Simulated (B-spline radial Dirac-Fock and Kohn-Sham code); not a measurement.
The ion Pa²⁺ in the configuration [Rn] 5f2 6d1. Level of theory: independent-particle Coulomb rates on relativistic LDA orbitals, configuration-average energies from Dirac–Fock; calculated with a radial B-spline solver. Widths ruled by Coster–Kronig decay come out up to twice the measured ones in this model.

Predict the main features of the following plot. Auger and Coster–Kronig groups that fill an N5 (4d5/2) hole, broadened by 7.0 eV full width. Kinetic energies count from the vacuum level; very weak lines are left out.

The strongest group is N5-N7O5 at 222.2 eV (23 % of the non-radiative width), followed by N5-N7O2 at 62.97 eV (15 %), N5-N7O3 at 114.8 eV (14 %), N5-N7O4 at 214.2 eV (13 %). The lines shown span 53.25 eV to 489.6 eV.

Here it is:

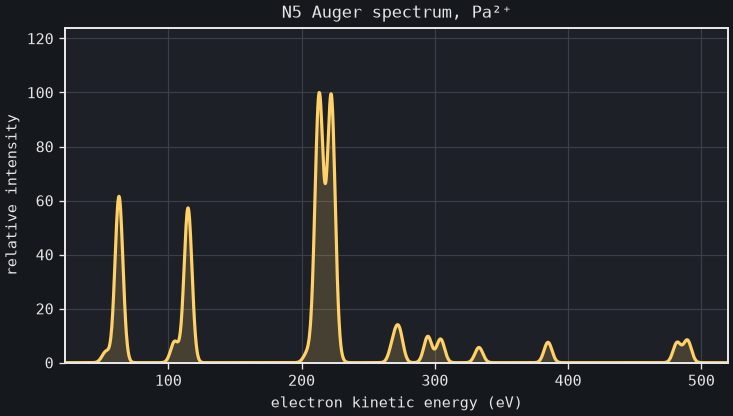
